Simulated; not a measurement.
## Single-point calculation, with input and output: OsI3 (part 1 of 3)

- system: OsI3 (4 atoms in the cell)
- method: DFT PBE+U+J, scalar-relativistic, plane waves, PAW, U = 6 eV, J = 0.9 eV on Os atom 1 d, spin-polarised

The structure was built on a prototype by a generator; it need not be a known phase. It belongs to a series of runs on one base structure; here: natural orbitals of the symmetric run, filled by rank. Figures and captions count atoms from 1; the log counts them from 0 in places.

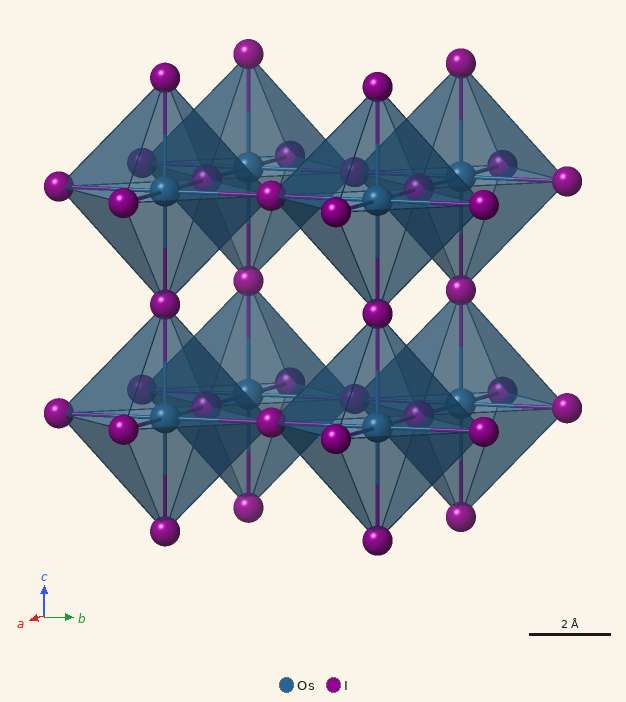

The structure (polyhedral view of the cell of the calculation, seen slightly off an axis; polyhedra are completed across the faces of the cell). An atom can appear more than once, as a periodic image.

## Input
```yaml
crystal:
  lattice:
    - [5.69748454, 0.0, 0.0]
    - [0.0, 5.69748454, 0.0]
    - [0.0, 0.0, 5.69748454]
  atoms:
    - { symbol: Os, position: [0.0, 0.0, 0.0], spin: 5.0 }
    - { symbol: I, position: [0.5, 0.0, 0.0] }
    - { symbol: I, position: [0.0, 0.0, 0.5] }
    - { symbol: I, position: [0.0, 0.5, 0.0] }
basis:
  ecutwfc: 420
  ecutrho_ratio: 4
kpoints:
  mp_grid: { grid: [4, 4, 4] }
hamiltonian:
  xc: pbe
  hubbard:
    sites:
      - { site: 0, l: d, u: 6.0, j: 0.9, starting_ns: [{ spin: up, occupation_matrix: s0up }, { spin: down, occupation_matrix: s0down }] }
    occupation_matrices:
      s0up:
        matrix:
          - [0.97, 0.0, 0.0, 0.0, 0.0]
          - [0.0, 0.97, 0.0, 0.0, 0.0]
          - [0.0, 0.0, 0.97, 0.0, 0.0]
          - [0.0, 0.0, 0.0, 0.97, 0.0]
          - [0.0, 0.0, 0.0, 0.0, 0.97]
      s0down:
        matrix:
          - [0.02, 0.0, 0.0, 0.0, 0.0]
          - [0.0, 0.02, 0.0, 0.0, 0.0]
          - [0.0, 0.0, 0.02, 0.0, 0.0]
          - [0.0, 0.0, 0.0, 0.02, 0.0]
          - [0.0, 0.0, 0.0, 0.0, 0.02]
    ns_hold: { iters: 10 }
scf:
  occupations: { method: gaussian, width: 0.05 }
  lower_state_search: "off"
  max_iter: 150
output:
  forces: true
  stress: true
  eigenvalues: true
  populations: true
  hubbard: { sites: [{ site: 0, l: d }] }
  write_density: true
  write_potential: true
  elf: true
  volumetric_format: npy
magnetization:
  spin_polarized: true
```

Run on 2 threads of Arm Neoverse N1, 16 GiB of memory available, shared host.

Run as:
```bash
dft run input.yaml --threads 2 --pin off --max-ram 3072MiB --backend cpu --events-out ev --progress --plain --runs-dir out
```

## Log
```
Os: projections on atomic orbitals take those of the free atom [Kr 4d10 4f14] 5s2 5p6 5d6 6s2, of charge +0.00 (hamiltonian.pseudopotentials.projection_atoms); the dataset's partial waves leave at most 7.8e-5 of an orbital's norm unspanned inside its sphere
I: projections on atomic orbitals take those of the free atom [Kr] 4d10 5s2 5p5, of charge +0.00 (hamiltonian.pseudopotentials.projection_atoms); the dataset's partial waves leave at most 9.4e-6 of an orbital's norm unspanned inside its sphere
Engine: dft, aarch64-unknown-linux-gnu
Pseudopotentials: kind: paw
Pseudopotential: Os, paw, valence charge 16, recommended cutoff 420 eV (normal), Os.paw
Pseudopotential: I, paw, valence charge 17, recommended cutoff 420 eV (normal), I.paw
Functional definition: PBE
  parameter kappa = 0.804
  parameter beta = 0.06672455060314922
  exchange = pbe_x(kappa = kappa, mu = beta*pi^2/3)
  correlation = pbe_c(beta = beta)
Crystal: 4 atoms, lattice volume = 184.948 Å³
Basis set: ecut = 420 eV, 3695 PW (Γ), exchange–correlation on 80×80×80 points (8 copies of the dense FFT grid, shifted against one another)
Bands: 44, of which v1, the nominal top of the filled ones, is band 34 counted from 1 (33 counted from 0)
Symmetry: 48 space group operations
Space group: Pm-3m (ITA 221), of the structure as read, at distance tolerance 5.7e-5 Å
Magnetic group: BNS 221.92 (UNI 1594), of the structure as read, at distance tolerance 5.7e-5 Å
k-points: 10 of 64
Non-local potential: Os, projectors of the file, l = 0: 3, l = 1: 2, l = 2: 2, l = 3: 1
Non-local potential: I, projectors of the file, l = 0: 2, l = 1: 2, l = 2: 2, l = 3: 2
PAW form: soft (Blöchl's): semilocal exchange-correlation on the pseudo side does not see the compensation charge
PAW one-centre angular grid: Os, 590 points (default); XC on 64 Gauss nodes
PAW one-centre angular grid: I, 590 points (default); XC on 64 Gauss nodes
Initial density: superposition of atomic densities (chi_scale 0.1, normalization cell)
Starting moments: Σ|m| = 5 μB on 1 of 4 sites
Initial wavefunctions: pseudopotential atomic-orbital guess
Functional: x = pbe(κ = 0.804, μ = 0.2195149727645171), c = pbe(β = 0.06672455060314922)
```

The run behind this (4 atoms in its input) needed 37 s on 2 threads of Arm Neoverse N1. The machine was shared, so the time is rough. The program was a development build.
